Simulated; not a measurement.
**Run report: EuGa₄, single-point calculation (part 1 of 2)**

EuGa₄ (I4/mmm, 25 atoms in the cell), computed with DFT PBE, scalar-relativistic, plane waves, PAW, spin-polarised.

The structure was built on a prototype by a generator; it need not be a known phase. It belongs to a series of runs on one base structure; here: all 5 sites taken by Eu. Figures and captions count atoms from 1; the log counts them from 0 in places.

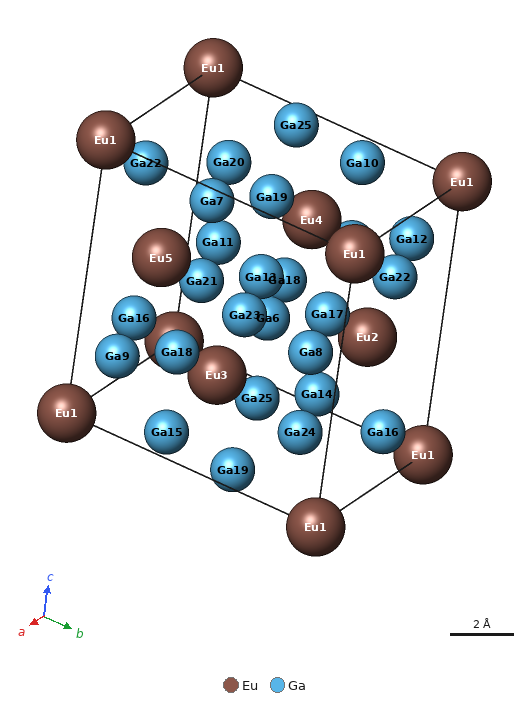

Figure 1. The input geometry (spheres-only view of the cell of the calculation, seen slightly off an axis; atoms are numbered from 1 in the order of the input). An atom can appear more than once, as a periodic image.

Input file
```yaml
crystal:
  lattice:
    - [2.2169667474, 6.6509002423, -5.3067878272]
    - [-6.6509002423, 2.2169667474, 5.3067878272]
    - [6.6509002423, -2.2169667474, 5.3067878272]
  atoms:
    - { symbol: Eu, position: [1.0, 0.0, 0.0], spin: 7.49 }
    - { symbol: Eu, position: [0.2, 0.8, 0.4], spin: 7.49 }
    - { symbol: Eu, position: [0.6, 0.4, 0.2], spin: 7.49 }
    - { symbol: Eu, position: [0.4, 0.6, 0.8], spin: 7.49 }
    - { symbol: Eu, position: [0.8, 0.2, 0.6], spin: 7.49 }
    - { symbol: Ga, position: [0.3, 0.45, 0.35] }
    - { symbol: Ga, position: [0.5, 0.25, 0.75] }
    - { symbol: Ga, position: [0.9, 0.85, 0.55] }
    - { symbol: Ga, position: [0.7, 0.05, 0.15] }
    - { symbol: Ga, position: [0.1, 0.65, 0.95] }
    - { symbol: Ga, position: [0.1, 0.15, 0.45] }
    - { symbol: Ga, position: [0.3, 0.95, 0.85] }
    - { symbol: Ga, position: [0.7, 0.55, 0.65] }
    - { symbol: Ga, position: [0.5, 0.75, 0.25] }
    - { symbol: Ga, position: [0.9, 0.35, 0.05] }
    - { symbol: Ga, position: [0.4, 0.9828741796, 0.1828741796] }
    - { symbol: Ga, position: [0.6, 0.7828741796, 0.5828741796] }
    - { symbol: Ga, position: [0.0, 0.3828741796, 0.3828741796] }
    - { symbol: Ga, position: [0.8, 0.5828741796, 0.9828741796] }
    - { symbol: Ga, position: [0.2, 0.1828741796, 0.7828741796] }
    - { symbol: Ga, position: [0.4, 0.2171258204, 0.4171258204] }
    - { symbol: Ga, position: [0.6, 0.0171258204, 0.8171258204] }
    - { symbol: Ga, position: [0.0, 0.6171258204, 0.6171258204] }
    - { symbol: Ga, position: [0.8, 0.8171258204, 0.2171258204] }
    - { symbol: Ga, position: [0.2, 0.4171258204, 0.0171258204] }
basis:
  ecutwfc: 420
kpoints:
  mp_grid: { grid: [4, 4, 4] }
hamiltonian:
  xc: pbe
scf:
  occupations: { method: gaussian, width: 0.05 }
  lower_state_search: "off"
output:
  forces: true
  stress: true
  eigenvalues: true
  populations: true
  write_density: true
  write_potential: true
  elf: true
  volumetric_format: npy
magnetization:
  spin_polarized: true
```

Run on 8 threads of Arm Neoverse V1, 24 GiB of memory available, shared host.

Command:
```bash
dft run input.yaml --threads 8 --pin off --max-ram 14336MiB --backend cpu --events-out ev --progress --plain --runs-dir out
```

Log
```
Eu: projections on atomic orbitals take those of the free atom [Kr 4d10] 4f7 5s2 5p6 5d0 6s2, of charge +0.00 (hamiltonian.pseudopotentials.projection_atoms); the dataset's partial waves leave at most 1.0e-3 of an orbital's norm unspanned inside its sphere
Engine: dft, aarch64-unknown-linux-gnu
Pseudopotentials: kind: paw
Pseudopotential: Eu, paw, valence charge 17, recommended cutoff 420 eV (normal), Eu.paw
Pseudopotential: Ga, paw, valence charge 13, recommended cutoff 420 eV (normal), Ga.paw
Functional definition: PBE
  parameter kappa = 0.804
  parameter beta = 0.06672455060314922
  exchange = pbe_x(kappa = kappa, mu = beta*pi^2/3)
  correlation = pbe_c(beta = beta)
Crystal: 25 atoms, lattice volume = 521.651 Å³
Basis set: ecut = 420 eV, 10221 PW (Γ), exchange–correlation on 120×120×120 points (8 copies of the dense FFT grid, shifted against one another)
Bands: 230, of which v1, the nominal top of the filled ones, is band 173 counted from 1 (172 counted from 0)
Symmetry: 40 space group operations
Space group: I4/mmm (ITA 139), of the structure as read, at distance tolerance 8.0e-5 Å
Magnetic group: BNS 139.531 (UNI 1191), of the structure as read, at distance tolerance 8.0e-5 Å
k-points: 14 of 64
Non-local potential: Eu, projectors of the file, l = 0: 3, l = 1: 2, l = 2: 2, l = 3: 3
Non-local potential: Ga, projectors of the file, l = 0: 2, l = 1: 2, l = 2: 3, l = 3: 1
PAW form: soft (Blöchl's): semilocal exchange-correlation on the pseudo side does not see the compensation charge
PAW one-centre angular grid: Eu, 590 points (default); XC on 64 Gauss nodes
PAW one-centre angular grid: Ga, 590 points (default); XC on 64 Gauss nodes
Initial density: superposition of atomic densities (chi_scale 0.1, normalization cell)
Starting moments: Σ|m| = 37.45 μB on 5 of 25 sites
Initial wavefunctions: pseudopotential atomic-orbital guess
Functional: x = pbe(κ = 0.804, μ = 0.2195149727645171), c = pbe(β = 0.06672455060314922)
SCF iter   1: F=—  HF=-119494.081726 eV  |F-HF|=—  |Δ(HF+E_count)|=         —  Δρ=1.90e-1 (↑1.90e-1 ↓1.42e-1)  dr2=1.54e1  dr2_m=1.31e2  M=36.147 μB ∫|m|=37.458 μB  β_m=1.00  ethr=3.10e-3  ⟨swp⟩=6.0  Hψ=25188  notcnv=0  defer=65
preconditioner: auto → Kerker (q_TF=auto, 2.547 Å⁻¹)  [metal: Δε(μ)=0.039 eV  Ē_g=13.685 eV  σ=0.050 eV  W_gap=0.40  n_scr=148 (ndim 8)  ℏωp=29.8 eV  f_vac=0.000  D(μ)=5.97/eV (n_scr^D=18)]
spin=Collinear: Kerker preconditioning applied to the charge; magnetization (m = ρ↑ − ρ↓) channel mixes plain (no charge-response kernel on spin).
SCF iter   2: F=—  HF=-119462.673322 eV  |F-HF|=—  |Δ(HF+E_count)|=    3.14e1  Δρ=2.95e-2 (↑2.95e-2 ↓1.83e-2)  dr2=2.52e0  dr2_m=2.13e0  M=34.895 μB ∫|m|=36.235 μB  β_m=1.00  ethr=3.10e-3  ⟨swp⟩=3.4  Hψ=15873  notcnv=0  defer=940
SCF iter   3: F=—  HF=-119479.352034 eV  |F-HF|=—  |Δ(HF+E_count)|=    1.67e1  Δρ=8.07e-3 (↑8.07e-3 ↓7.45e-3)  dr2=7.67e-1  dr2_m=3.13e-2  M=34.484 μB ∫|m|=35.672 μB  β_m=0.30  ethr=7.31e-4  ⟨swp⟩=4.3  Hψ=17567  notcnv=0  defer=945
SCF iter   4: F=—  HF=-119489.212295 eV  |F-HF|=—  |Δ(HF+E_count)|=    9.86e0  Δρ=6.27e-3 (↑6.27e-3 ↓4.00e-3)  dr2=1.61e-1  dr2_m=1.01e-1  M=34.252 μB ∫|m|=35.420 μB  β_m=0.30  ethr=2.22e-4  ⟨swp⟩=5.0  Hψ=14445  notcnv=0  defer=942
SCF iter   5: F=—  HF=-119497.646455 eV  |F-HF|=—  |Δ(HF+E_count)|=    8.43e0  Δρ=5.13e-3 (↑4.46e-3 ↓5.13e-3)  dr2=2.92e-1  dr2_m=2.96e-2  M=34.566 μB ∫|m|=35.713 μB  β_m=1.00  ethr=4.68e-5  ⟨swp⟩=3.5  Hψ=13938  notcnv=0  defer=938
SCF iter   6: F=—  HF=-119501.148144 eV  |F-HF|=—  |Δ(HF+E_count)|=    3.50e0  Δρ=2.49e-3 (↑2.49e-3 ↓2.27e-3)  dr2=3.35e-2  dr2_m=2.19e-2  M=34.301 μB ∫|m|=35.418 μB  β_m=0.30  ethr=4.68e-5  ⟨swp⟩=4.8  Hψ=14977  notcnv=0  defer=950
SCF iter   7: F=—  HF=-119502.716783 eV  |F-HF|=—  |Δ(HF+E_count)|=    1.57e0  Δρ=1.02e-2 (↑1.02e-2 ↓1.63e-3)  dr2=4.76e-1  dr2_m=1.60e-1  M=33.982 μB ∫|m|=35.130 μB  β_m=0.30  ethr=9.72e-6  ⟨swp⟩=4.4  Hψ=12837  notcnv=0  defer=946
SCF iter   8: F=—  HF=-119503.275525 eV  |F-HF|=—  |Δ(HF+E_count)|=   5.59e-1  Δρ=2.90e-3 (↑2.90e-3 ↓9.53e-4)  dr2=4.62e-2  dr2_m=1.51e-2  M=34.241 μB ∫|m|=35.363 μB  β_m=1.00  ethr=9.72e-6  ⟨swp⟩=2.8  Hψ=11849  notcnv=0  defer=938
SCF iter   9: F=—  HF=-119503.632115 eV  |F-HF|=—  |Δ(HF+E_count)|=   3.57e-1  Δρ=5.35e-3 (↑5.35e-3 ↓5.55e-4)  dr2=1.16e-1  dr2_m=3.94e-2  M=34.493 μB ∫|m|=35.639 μB  β_m=1.00  ethr=9.72e-6  ⟨swp⟩=4.4  Hψ=12909  notcnv=0  defer=941
SCF iter  10: F=—  HF=-119503.747207 eV  |F-HF|=—  |Δ(HF+E_count)|=   1.15e-1  Δρ=1.16e-3 (↑1.16e-3 ↓4.51e-4)  dr2=9.79e-3  dr2_m=1.25e-3  M=34.399 μB ∫|m|=35.536 μB  β_m=1.00  ethr=9.72e-6  ⟨swp⟩=3.5  Hψ=12191  notcnv=0  defer=939
SCF iter  11: F=—  HF=-119503.816071 eV  |F-HF|=—  |Δ(HF+E_count)|=   6.89e-2  Δρ=5.60e-4 (↑5.60e-4 ↓2.28e-4)  dr2=2.88e-3  dr2_m=2.38e-4  M=34.388 μB ∫|m|=35.525 μB  β_m=0.30  ethr=2.84e-6  ⟨swp⟩=3.1  Hψ=9668  notcnv=0  defer=938
Mixer restart at iter 11: flushing history
spin-set hold released at iteration 11 (site moments contracting): the magnetisation degrees of freedom join the quasi-Newton model from the next iteration; the mixer history was flushed
SCF iter  12: F=—  HF=-119503.846632 eV  |F-HF|=—  |Δ(HF+E_count)|=   3.06e-2  Δρ=2.86e-4 (↑2.86e-4 ↓2.40e-4)  dr2=2.79e-5  dr2_m=3.19e-4  M=34.367 μB ∫|m|=35.503 μB  β_m=0.52  ethr=8.35e-7  ⟨swp⟩=3.2  Hψ=11481  notcnv=0  defer=937
SCF iter  13: F=—  HF=-119503.878635 eV  |F-HF|=—  |Δ(HF+E_count)|=   3.20e-2  Δρ=1.80e-3 (↑1.80e-3 ↓1.96e-4)  dr2=1.99e-2  dr2_m=3.26e-3  M=34.426 μB ∫|m|=35.568 μB  β_m=0.52  ethr=8.10e-9  ⟨swp⟩=4.0  Hψ=17213  notcnv=0  defer=935
SCF iter  14: F=—  HF=-119503.877741 eV  |F-HF|=—  |Δ(HF+E_count)|=   8.94e-4  Δρ=5.51e-4 (↑5.51e-4 ↓1.11e-4)  dr2=1.00e-3  dr2_m=5.16e-4  M=34.356 μB ∫|m|=35.492 μB  β_m=0.76  ethr=8.10e-9  ⟨swp⟩=4.1  Hψ=16749  notcnv=0  defer=935
SCF iter  15: F=—  HF=-119503.877743 eV  |F-HF|=—  |Δ(HF+E_count)|=   1.84e-6  Δρ=2.73e-4 (↑2.73e-4 ↓2.25e-5)  dr2=3.57e-4  dr2_m=9.86e-5  M=34.361 μB ∫|m|=35.498 μB  β_m=0.86  ethr=8.10e-9  ⟨swp⟩=2.0  Hψ=11062  notcnv=0  defer=935
SCF iter  16: F=—  HF=-119503.877709 eV  |F-HF|=—  |Δ(HF+E_count)|=   3.35e-5  Δρ=1.58e-5 (↑1.58e-5 ↓1.51e-5)  dr2=3.10e-6  dr2_m=5.30e-8  M=34.368 μB ∫|m|=35.507 μB  β_m=0.64  ethr=8.10e-9  ⟨swp⟩=2.0  Hψ=10425  notcnv=0  defer=935
SCF iter  17: F=—  HF=-119503.877722 eV  |F-HF|=—  |Δ(HF+E_count)|=   1.29e-5  Δρ=1.02e-5 (↑1.02e-5 ↓3.42e-6)  dr2=3.77e-7  dr2_m=1.46e-7  M=34.369 μB ∫|m|=35.507 μB  β_m=0.82  ethr=8.97e-10  ⟨swp⟩=2.0  Hψ=9814  notcnv=0  defer=935
SCF iter  18: F=-119503.877722 eV  HF=-119503.877722 eV  |F-HF|=2.14e-8  |Δ(HF+E_count)|=   1.86e-7  Δρ=2.00e-6 (↑2.00e-6 ↓1.64e-6)  dr2=4.98e-8  dr2_m=3.45e-9  M=34.369 μB ∫|m|=35.507 μB  ethr=2.90e-11  ⟨swp⟩=15.4  Hψ=55344  notcnv=0
SCF 1 converged in 18 iterations: F = -119503.877722 eV  dr2 = 4.98e-8
  greatest PAW one-centre occupation: 1.000 electrons in one spin orbital (limit 2), on the Eu atom at site 4 (counted from 0), in its partial waves of l = 0
```

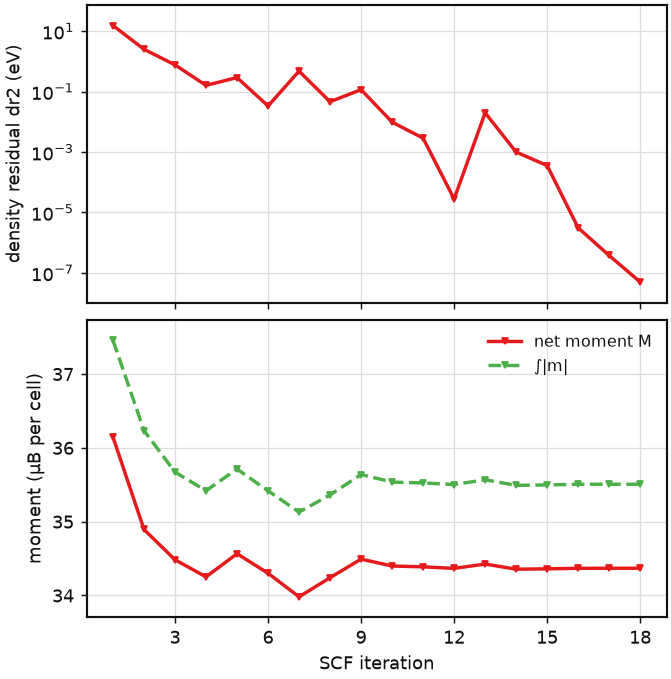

Figure 2. Convergence of the self-consistent field: density residual dr2 and magnetic moment against the SCF iteration. The residual falls unevenly and jumps up by a factor of two or more 3 times on the way down. The net moment goes from 36.1 to 34.4 μB per cell.

```
SCF converged after 18 iterations
Magnetization: 34.3690 μB (189.6845 up, 155.3155 down)
Absolute magnetization: 35.4913 μB (∫|ρ↑−ρ↓|, with the PAW one-centre terms)
Spin contamination: 0.4708 ħ² per cell (⟨S²⟩ above its minimum at these occupations)
Per-site moments (μB) at R_I (Å): [(6.806224818012988, 1.3912469750804672), (6.806224818012987, 1.3912469750804672), (6.806224818012987, 1.3912469750804672), (6.806224818012989, 1.3912469750804675), (6.806224818012988, 1.3912469750804672), (-0.014222520884521308, 1.0838474571489918), (-0.014222520884521063, 1.0838474571489918), (-0.014222520884521944, 1.0838474571489918), (-0.014222520884521011, 1.0838474571489918), (-0.014222520884521786, 1.0838474571489916), (-0.014222520884521332, 1.0838474571489918), (-0.014222520884519535, 1.0838474571489916), (-0.014222520884520598, 1.0838474571489916), (-0.014222520884521592, 1.0838474571489918), (-0.014222520884521115, 1.0838474571489918), (-0.01668372810317259, 1.0255770986167299), (-0.016683728103172393, 1.02557709861673), (-0.016683728103173166, 1.0255770986167303), (-0.01668372810317283, 1.0255770986167303), (-0.016683728103172698, 1.0255770986167299), (-0.016683728103172847, 1.0255770986167299), (-0.01668372810317246, 1.02557709861673), (-0.016683728103173014, 1.0255770986167303), (-0.016683728103172882, 1.0255770986167303), (-0.016683728103173187, 1.0255770986167299)]
Free energy (F): -119503.877722 eV
Harris-Foulkes:  -119503.877722 eV  (|F-HF|=2.14e-8)
Internal energy: -119503.867150 eV  (E = F + TS)
E sigma→0 (E₀):  -119503.872436 eV
Entropy (-TS):   -0.010573 eV (-0.423 meV/atom)
Fermi energy:    11.038380 eV
--- Per-component energies (eV) ---
  E_band       = -490.614672
  E_kinetic    = 4078.669117
  E_local      = -45832.999502  (includes V_loc(G=0)·N_el)
  E_nonlocal   = 10806.283012
  E_hartree    = 20949.356336
  E_xc         = -2283.889915
  E_vxc        = -2193.836839  (∫ρ·V_xc dr)
  E_paw        = -71663.741463  (= ΣΔE_a)
  E_vpaw       = -9247.412370  (= ΣTr[D̂ρ^β])
  E_aug_tail   = -0.002388  (compensation charges beyond the density's cutoff)
  E_ewald      = -35557.542347
  E_smearing   = -0.010573  (= −TS)
  E_closure    = 0.000000  (closes the sum)
  Σ components = -119503.877722   (vs F -119503.877722, Δ=0.00e0)
--- Forces (eV/Å), atoms counted from 1 ---
  atom   1  Eu     0.00000000     0.00000000    -0.00000000
  atom   2  Eu     0.00000000    -0.00000000    -0.00000000
  atom   3  Eu    -0.00000000     0.00000000     0.00000000
  atom   4  Eu    -0.00000000    -0.00000000    -0.00000000
  atom   5  Eu    -0.00000000    -0.00000000    -0.00000000
  atom   6  Ga     0.00000000     0.00000000    -0.00000000
  atom   7  Ga     0.00000000     0.00000000     0.00000000
  atom   8  Ga     0.00000000    -0.00000000    -0.00000000
  atom   9  Ga     0.00000000     0.00000000     0.00000000
  atom  10  Ga    -0.00000000     0.00000000     0.00000000
  atom  11  Ga    -0.00000000     0.00000000     0.00000000
  atom  12  Ga    -0.00000000     0.00000000    -0.00000000
  atom  13  Ga     0.00000000     0.00000000     0.00000000
  atom  14  Ga     0.00000000     0.00000000    -0.00000000
  atom  15  Ga    -0.00000000     0.00000000     0.00000000
  atom  16  Ga     0.00000000     0.00000000     0.03641136
  atom  17  Ga     0.00000000     0.00000000     0.03641136
  atom  18  Ga     0.00000000     0.00000000     0.03641136
  atom  19  Ga    -0.00000000     0.00000000     0.03641136
  atom  20  Ga     0.00000000     0.00000000     0.03641136
  atom  21  Ga     0.00000000     0.00000000    -0.03641136
  atom  22  Ga     0.00000000     0.00000000    -0.03641136
  atom  23  Ga     0.00000000     0.00000000    -0.03641136
  atom  24  Ga     0.00000000     0.00000000    -0.03641136
  atom  25  Ga     0.00000000     0.00000000    -0.03641136
  max |Σ_I F_I| component: 2.64e-17 eV/Å
--- Stress (GPa, compression-positive) ---
       -0.194077       0.000000      -0.000000
       -0.000000      -0.194077       0.000000
        0.000000       0.000000       0.213484
  P = ⅓ Tr σ = -0.0582 GPa (-0.582 kbar)
--- Band table (eV; the first three rows and the last of 28) ---
  k-point 0 ↑: bands = ["-30.4658", "-30.4634", "-30.4634", "-30.4634", "-30.4634", "-9.2797", "-9.2731", "-9.2731", "-9.2731", "-9.2731", "-9.2730", "-9.2730", "-9.2730", "-9.2730", "-9.2228", "-9.2228", "-9.2228", "-9.2228", "-9.2021", "-9.2021", "-4.2100", "-4.2100", "-4.2100", "-4.2100", "-4.2010", "-4.1846", "-4.1564", "-4.1564", "-4.1519", "-4.1519", "-4.1519", "-4.1519", "-4.1299", "-4.1299", "-4.1299", "-4.1299", "-4.1150", "-4.1150", "-4.1150", "-4.1150",
      "-4.1037", "-4.1037", "-4.1037", "-4.1037", "-4.1020", "-4.0961", "-4.0877", "-4.0877", "-4.0877", "-4.0877", "-4.0670", "-4.0670", "-4.0670", "-4.0670", "-4.0656", "-4.0656", "-4.0656", "-4.0656", "-4.0224", "-4.0224", "-4.0224", "-4.0224", "-4.0088", "-4.0088", "-3.9869", "-3.9312", "-3.9312", "-3.9312", "-3.9312", "-3.9081", "-3.9081", "-3.9081", "-3.9081", "-3.8947", "-3.8913", "-3.8799", "-3.8799", "-3.8799", "-3.8799", "-3.8510",
      "-3.8510", "-3.8510", "-3.8510", "-3.8341", "-3.8269", "-3.8269", "-3.8269", "-3.8269", "-3.8241", "-3.8241", "-3.8184", "-3.8053", "-3.8053", "-3.8053", "-3.8053", "-3.8039", "-3.7999", "-3.7999", "-3.7999", "-3.7999", "-3.7678", "-3.7530", "-3.7530", "-3.7491", "-3.7341", "-3.7341", "-3.7341", "-3.7341", "-3.7212", "-3.7212", "-3.7212", "-3.7212", "-3.6977", "-3.6977", "-3.6977", "-3.6977", "-3.6820", "-3.6820", "-3.6820", "-3.6820",
      "0.3400", "2.4902", "2.4902", "2.4902", "2.4902", "3.0341", "3.0341", "3.0341", "3.0341", "4.9857", "4.9857", "4.9857", "4.9857", "5.7179", "6.0106", "7.5745", "7.5745", "7.5745", "7.5745", "7.9691", "7.9691", "7.9691", "7.9691", "8.0584", "8.4387", "8.4387", "9.2579", "9.2579", "9.2579", "9.2579", "9.5072", "9.5072", "9.5072", "9.5072", "10.3541", "10.4038", "10.4038", "10.5667", "10.5667", "10.5667",
      "10.5667", "10.5679", "10.5679", "10.5679", "10.5679", "10.5852", "10.5852", "10.5852", "10.5852", "10.5998", "10.5998", "10.5998", "10.5998", "10.6047", "10.6047", "10.6059", "10.6309", "10.6401", "10.6401", "10.6401", "10.6401", "10.6591", "10.6591", "10.6591", "10.6591", "10.6600", "10.6600", "10.6600", "10.6600", "10.6945", "11.7261", "11.7261", "12.1531", "12.1553", "12.1553", "12.1553", "12.1553", "12.1913", "12.1913", "12.1913",
      "12.1913", "12.6339", "12.6339", "12.6339", "12.6339", "13.5284", "13.5284", "13.5284", "13.5284", "13.7438", "13.7508", "14.4798", "14.4798", "14.4798", "14.4798", "14.8332", "14.9879", "14.9879", "14.9879", "14.9879", "15.3257", "15.3257", "15.6696", "15.6696", "15.6696", "15.6696", "15.8113", "15.8113", "15.8113", "15.8113"]
```

The PBE single point behind this (25 atoms in its input) took 2.2 min on 8 threads of Arm Neoverse V1. The machine was shared, so the time is rough. The program was a development build.
